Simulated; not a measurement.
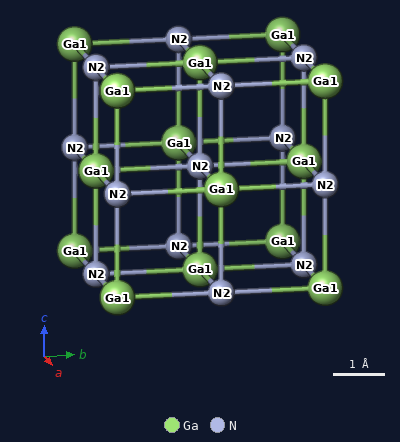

Fig. 1: The structure (ball-and-stick view of the cell 4 times as large as that of the calculation, set on its symmetry axes, seen slightly off an axis; atoms are numbered from 1 in the order of the input).

**Run report: GaN, single-point calculation**

System: GaN (2 atoms in the cell).
Method: DFT, PBE, PAW with the program's default frozen-core files, scalar-relativistic, no spin polarisation.

Its volume is 0.93 times that of the source entry. It belongs to a series of runs on one base structure; here: volume scaled by 0.93, to set the pressure. Figures and captions count atoms from 1; the log counts them from 0 in places.

The input:
```yaml
crystal:
  lattice:
    - [0.0, 2.0832069507, 2.0832069507]
    - [2.0832069507, 0.0, 2.0832069507]
    - [2.0832069507, 2.0832069507, 0.0]
  atoms:
    - { symbol: Ga, position: [0.0, 0.0, 0.0] }
    - { symbol: "N", position: [0.5, 0.5, 0.5] }
kpoints:
  mp_grid: { grid: [16, 16, 16] }
scf:
  occupations: { method: fermi_dirac, width: 0.08 }
hamiltonian:
  xc: pbe
  pseudopotentials: { kind: paw }
output:
  forces: true
  stress: true
  eigenvalues: true
```

Run on 1 thread of Arm Neoverse V1, 24 GiB of memory available, shared host.

Launched with:
```bash
dft run input.yaml --threads 1 --pin off --max-ram 3584MiB --backend cpu --events-out ev --progress --plain --runs-dir out
```

The program's output:
```
Engine: dft, aarch64-unknown-linux-gnu
Pseudopotentials: kind: paw
Pseudopotential: Ga, paw, valence charge 13, recommended cutoff 420 eV (normal), Ga.paw
Pseudopotential: N, paw, valence charge 5, recommended cutoff 420 eV (normal), N.paw
Functional definition: PBE
  parameter kappa = 0.804
  parameter beta = 0.06672455060314922
  exchange = pbe_x(kappa = kappa, mu = beta*pi^2/3)
  correlation = pbe_c(beta = beta)
Crystal: 2 atoms, lattice volume = 18.081 Å³
Basis set: ecut = 420 eV, 339 PW (Γ), exchange–correlation on 40×40×40 points (8 copies of the dense FFT grid, shifted against one another)
Bands: 13, of which v1, the nominal top of the filled ones, is band 9 counted from 1 (8 counted from 0)
Symmetry: 48 space group operations
Space group: Fm-3m (ITA 225), of the structure as read, at distance tolerance 2.6e-5 Å
k-points: 145 of 4096
Non-local potential: Ga, projectors of the file, l = 0: 2, l = 1: 2, l = 2: 3, l = 3: 1
Non-local potential: N, projectors of the file, l = 0: 2, l = 1: 2, l = 2: 1
PAW form: soft (Blöchl's): semilocal exchange-correlation on the pseudo side does not see the compensation charge
PAW one-centre angular grid: Ga, 590 points (default); XC on 64 Gauss nodes
PAW one-centre angular grid: N, 110 points (default); XC on 64 Gauss nodes
Initial density: superposition of atomic densities (neutral atoms: chi_scale 0, normalization atom), corrected by the library's trained network
Initial wavefunctions: pseudopotential atomic-orbital guess
Functional: x = pbe(κ = 0.804, μ = 0.2195149727645171), c = pbe(β = 0.06672455060314922)
SCF iter   1: F=—  HF=-4166.892048 eV  |F-HF|=—  |Δ(HF+E_count)|=         —  Δρ=2.37e-3  dr2=5.06e-4  ethr=1.77e-3  ⟨swp⟩=4.5  Hψ=9553  notcnv=0
preconditioner: auto → none  [insulator: Δε(μ)=0.866 eV  Ē_g=19.751 eV  σ=0.080 eV  W_gap=0.98  n_scr=8 (ndim 8)  ℏωp=37.0 eV  f_vac=0.000  D(μ)=0.00/eV (n_scr^D=0)  ε∞_Penn≈4.5]
SCF iter   2: F=—  HF=-4166.891989 eV  |F-HF|=—  |Δ(HF+E_count)|=   5.89e-5  Δρ=1.22e-3  dr2=1.17e-4  ethr=2.81e-6  ⟨swp⟩=2.1  Hψ=4145  notcnv=0
SCF iter   3: F=—  HF=-4166.892038 eV  |F-HF|=—  |Δ(HF+E_count)|=   4.84e-5  Δρ=1.10e-4  dr2=1.50e-6  ethr=6.47e-7  ⟨swp⟩=2.4  Hψ=2668  notcnv=0
SCF iter   4: F=—  HF=-4166.892031 eV  |F-HF|=—  |Δ(HF+E_count)|=   6.57e-6  Δρ=3.98e-5  dr2=1.10e-7  ethr=8.34e-9  ⟨swp⟩=2.0  Hψ=3154  notcnv=0
iter 5 did not close the SCF: its close was put off for the readings that it lacked (scf_convergence_deferred on its scf_iter line)
SCF iter   5: F=-4166.892031 eV  HF=-4166.892031 eV  |F-HF|=2.69e-9  |Δ(HF+E_count)|=   1.43e-7  Δρ=1.10e-5  dr2=1.22e-8  ethr=6.10e-10  ⟨swp⟩=2.0  Hψ=3185  notcnv=0
SCF iter   6: F=-4166.892031 eV  HF=-4166.892031 eV  |F-HF|=2.13e-10  |Δ(HF+E_count)|=   4.27e-9  Δρ=2.53e-6  dr2=6.03e-10  ethr=6.77e-11  ⟨swp⟩=2.0  Hψ=5889  notcnv=0
SCF 1 converged in 6 iterations: F = -4166.892031 eV  dr2 = 6.03e-10
  greatest PAW one-centre occupation: 0.997 electrons in one spin orbital (limit 2), on the Ga atom at site 0 (counted from 0), in its partial waves of l = 2
```

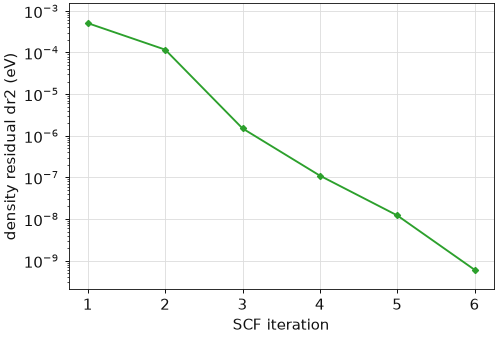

Fig. 2: Convergence of the self-consistent field: density residual dr2 against the SCF iteration. The residual falls at every step.

```
SCF converged after 6 iterations
Free energy (F): -4166.892031 eV
Harris-Foulkes:  -4166.892031 eV  (|F-HF|=2.13e-10)
Internal energy: -4166.891989 eV  (E = F + TS)
E sigma→0 (E₀):  -4166.892010 eV
Entropy (-TS):   -0.000042 eV (-0.021 meV/atom)
Fermi energy:    14.533910 eV
--- Per-component energies (eV) ---
  E_band       = 60.379254
  E_kinetic    = 250.369776
  E_local      = -1630.449617  (includes V_loc(G=0)·N_el)
  E_nonlocal   = 477.550729
  E_hartree    = 770.936405
  E_xc         = -129.299660
  E_vxc        = -135.071456  (∫ρ·V_xc dr)
  E_paw        = -2124.145301  (= ΣΔE_a)
  E_vpaw       = -443.893558  (= ΣTr[D̂ρ^β])
  E_aug_tail   = -0.000017  (compensation charges beyond the density's cutoff)
  E_ewald      = -1781.854305
  E_smearing   = -0.000042  (= −TS)
  E_closure    = -0.000000  (closes the sum)
  Σ components = -4166.892031   (vs F -4166.892031, Δ=0.00e0)
--- Forces (eV/Å), atoms counted from 1 ---
  atom   1  Ga    -0.00000000    -0.00000000     0.00000000
  atom   2  N      0.00000000     0.00000000     0.00000000
  max |Σ_I F_I| component: 5.82e-30 eV/Å
--- Stress (GPa, compression-positive) ---
       17.944879      -0.000000       0.000000
       -0.000000      17.944879      -0.000000
        0.000000      -0.000000      17.944879
  P = ⅓ Tr σ = 17.9449 GPa (179.449 kbar)
--- Band table (eV; the first three rows and the last of 145) ---
  k-point 0: bands = ["-3.7769", "-0.0897", "-0.0897", "-0.0897", "0.0161", "0.0161", "13.3952", "13.3952", "13.3952", "16.6927", "28.8208", "28.8208", "28.8208"]
  k-point 1: bands = ["-3.6972", "-0.0934", "-0.0845", "-0.0845", "0.0092", "0.0092", "12.8820", "13.4058", "13.4058", "17.1170", "27.4441", "28.6210", "28.6210"]
  k-point 2: bands = ["-3.4610", "-0.1042", "-0.0786", "-0.0786", "-0.0015", "-0.0015", "11.7665", "13.4370", "13.4370", "17.9475", "25.8544", "27.8159", "27.8159"]
  k-point 144: bands = ["-1.6732", "-0.0904", "-0.0904", "-0.0763", "0.2240", "2.7788", "8.3682", "8.3682", "9.2383", "19.4303", "24.2594", "24.5527", "24.5527"]
```

Results in brief:

- outcome: converged
- space group (tolerance 0.01 Å): Fm-3m (225)
- electrons treated: 18
- free energy: −4166.8920 eV
- Fermi energy: 14.534 eV
- pressure: 17.94 GPa
- largest force (length of the vector): under 0.001 eV/Å
- wall time: 2.5 s
- peak memory: 0.3 GiB

Notes:

The cell is under a pressure of 17.9 GPa at this level, so it is not at its equilibrium volume.
